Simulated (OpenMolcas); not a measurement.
**C3H4F2: a line through the functionals**

The species is C3H4F2 (9 atoms), meant as a singlet with charge 0. SMILES: `C/C(F)=C\F`. The coordinates come from a PBE0-D4/def2-TZVP relaxation.

The HOMO–LUMO gap y, in eV, basis 6-31G(d); a is the functional's share of exact exchange. Programs: OpenMolcas 26.06.

```
functional     program     a  y (eV)
      BLYP  OpenMolcas     0    5.43
    revPBE  OpenMolcas     0    5.47
     B3LYP  OpenMolcas   0.2       ?
      PBE0  OpenMolcas  0.25    7.85
     BHLYP  OpenMolcas   0.5   10.25
```

**Question.** Fit y = c + s·a to the known rows and predict B3LYP.

**Answer.** 
1. Means of the 4 rows: a = 0.1875, y = 7.250.
2. Σ(Δa)² = 0.17188, Σ(Δa·Δy) = 1.65, so the slope is 1.65/0.17188 = 9.5997.
3. Intercept: 7.250 − (9.5997) × 0.1875 = 5.450. The largest residual of the fit is 0.020.
4. B3LYP: 5.450 + (9.5997) × 0.2 = 7.37 eV.

The run gave 7.36 eV, so the prediction is off by +0.01 eV, within the largest residual. Exact exchange lowers occupied levels and raises empty ones. The rows mix families of semi-local functionals, which the line can't see.

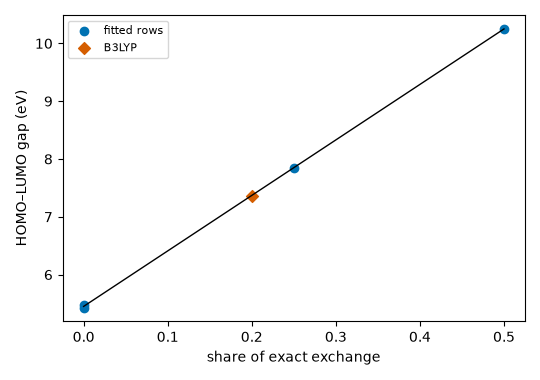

The fitted line, with the withheld row.

Time and hardware: 5 timed runs behind this (inputs of 9 atoms) took 27 to 32 s of wall time each (median 31 s), on one thread of Arm Neoverse V2. Launch command of the longest: `pymolcas job.input > job.log`. The hosts were shared, so the times are rough.
